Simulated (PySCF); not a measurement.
NMR shielding calculation of C₆H₉PSi

- system: C₆H₉PSi
- method: GIAO wB97X-D/def2-SVPD NMR shielding, non-relativistic, gas phase (PySCF 2.14.0)

The geometry comes from this level: GFN2-xTB. Figures and captions count atoms from 1; the log counts them from 0 in places.

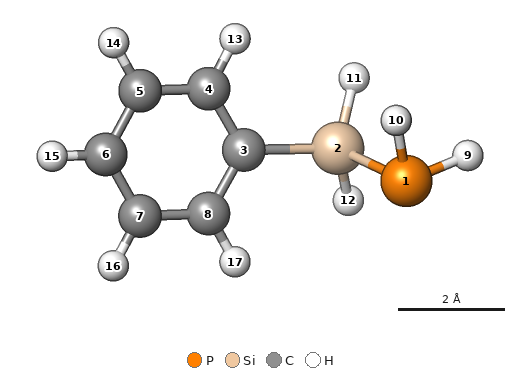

*The structure (ball-and-stick view, seen at a tilt; atoms are numbered from 1 in the order of the input).*

### Input file
```
{"job": {"kind": "nmr", "xc": "wB97X-D", "basis": "def2-SVPD", "pop": false}, "charge": 0, "multiplicity": 1}
P     -2.613243     1.825548     0.768662
Si    -2.013387     0.058671    -0.482229
C     -0.151460    -0.175041    -0.279046
C      0.372965    -1.155070     0.557840
C      1.739385    -1.302500     0.715333
C      2.608741    -0.468662     0.032706
C      2.103974     0.513413    -0.803210
C      0.737006     0.656568    -0.954361
H     -3.963305     1.522722     0.763013
H     -2.417829     1.197094     1.986638
H     -2.702393    -1.184335    -0.108958
H     -2.342193     0.399759    -1.870962
H     -0.297990    -1.814420     1.091111
H      2.128983    -2.069271     1.369780
H      3.676359    -0.583976     0.150596
H      2.778319     1.166198    -1.338726
H      0.349070     1.425329    -1.608097
```

The first line tells a small driver script what to run in PySCF; the rest is the geometry in Å.

Launched with:
```bash
OMP_NUM_THREADS=1 python <driver script> task.json out
```

### Output
```
coarse grid: 15344 points
cycle   1  E = -864.3102190071  dE =  1.316e+00  |g| = 2.786e-01  |ddm| = 1.107e+01
cycle   2  E = -864.3312284382  dE = -2.101e-02  |g| = 1.694e-01  |ddm| = 1.966e+00
cycle   3  E = -864.3391087804  dE = -7.880e-03  |g| = 3.876e-02  |ddm| = 8.706e-01
cycle   4  E = -864.3395747374  dE = -4.660e-04  |g| = 1.238e-02  |ddm| = 2.591e-01
cycle   5  E = -864.3396197931  dE = -4.506e-05  |g| = 4.263e-03  |ddm| = 7.495e-02
cycle   6  E = -864.3396256840  dE = -5.891e-06  |g| = 1.116e-03  |ddm| = 2.627e-02
final grid: 139448 points
cycle   7  E = -864.4569578918  dE = -1.146e-04  |g| = 3.538e-03  |ddm| = 2.956e-01
cycle   8  E = -864.4569610455  dE = -3.154e-06  |g| = 2.378e-03  |ddm| = 4.962e-02
cycle   9  E = -864.4569625439  dE = -1.498e-06  |g| = 6.525e-04  |ddm| = 9.697e-03
cycle  10  E = -864.4569626774  dE = -1.335e-07  |g| = 3.278e-04  |ddm| = 4.130e-03
cycle  11  E = -864.4569627100  dE = -3.253e-08  |g| = 5.117e-05  |ddm| = 1.609e-03
cycle  12  E = -864.4569627117  dE = -1.703e-09  |g| = 1.943e-05  |ddm| = 4.687e-04
cycle  13  E = -864.4569627119  dE = -2.083e-10  |g| = 5.138e-06  |ddm| = 1.797e-04
```

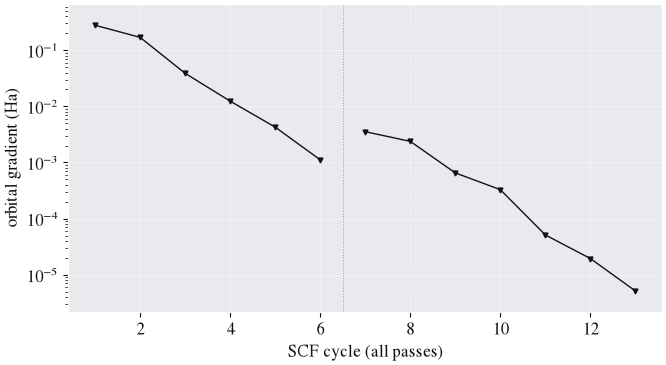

*Convergence of the self-consistent field: orbital gradient against the SCF cycle. The dotted line marks the change from a coarse to the final integration grid.*

The first 6 cycles use a coarse grid, the final grid takes over at cycle 7, and the field converges after 13 cycles in all.

```
converged SCF energy = -864.4569627119

GIAO shielding tensors (ppm)
atom      isotropic    diamagn.    paramagn.     s11        s22        s33       span
  0 P      660.148     966.986    -306.838    589.695    658.030    732.719    143.023
  1 Si     450.326     894.616    -444.290    415.907    451.654    483.417     67.511
  2 C       63.161     270.972    -207.811    -26.344     17.315    198.512    224.857
  3 C       62.603     273.926    -211.323    -47.742     52.387    183.164    230.906
  4 C       69.330     300.676    -231.346    -36.109     55.201    188.899    225.009
  5 C       67.106     349.756    -282.650    -38.489     49.019    190.787    229.276
  6 C       69.328     305.404    -236.076    -36.097     54.905    189.175    225.272
  7 C       61.964     270.212    -208.248    -48.415     49.255    185.053    233.468
  8 H       30.833      30.452       0.381     26.050     27.004     39.445     13.395
  9 H       31.051      36.319      -5.268     25.383     29.427     38.344     12.961
 10 H       26.526      38.171     -11.645     22.874     25.133     31.569      8.695
 11 H       26.861      38.275     -11.414     23.713     25.211     31.659      7.946
 12 H       24.074      31.803      -7.729     20.234     22.351     29.637      9.403
 13 H       24.289      28.782      -4.493     20.986     24.037     27.843      6.857
 14 H       24.244       9.144      15.100     21.112     24.115     27.506      6.395
 15 H       24.263      28.190      -3.928     20.967     23.964     27.856      6.889
 16 H       23.999      32.451      -8.452     20.201     21.915     29.882      9.681
```

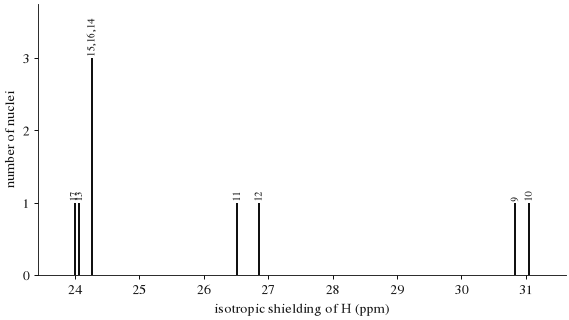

*Isotropic shieldings of the hydrogen nuclei in this fixed geometry, labelled by atom number; shielding grows to the right, so chemical shift grows to the left.*

The least shielded is H17 (24.0 ppm), the most shielded H10 (31.1 ppm).

### Summary

| quantity | value |
| --- | --- |
| outcome | converged |
| total energy | −864.456963 hartree |
| HOMO | −8.97 eV |
| LUMO | 0.93 eV |
| dipole moment | 1.06 D |
| isotropic shielding, P | 660.1 ppm |
| isotropic shielding, Si | 450.3 ppm |
| isotropic shielding, C | 62.0 to 69.3 ppm |
| isotropic shielding, H | 24.0 to 31.1 ppm |
| hardware | 1 CPU thread, shared host |
| wall time | 42 s |
| peak memory | 1.1 GiB |

Settings chosen away from the usual ones: wB97X-D/def2-SVPD.

Hardware used: one thread of Arm Neoverse V2. The machine was shared with other jobs.
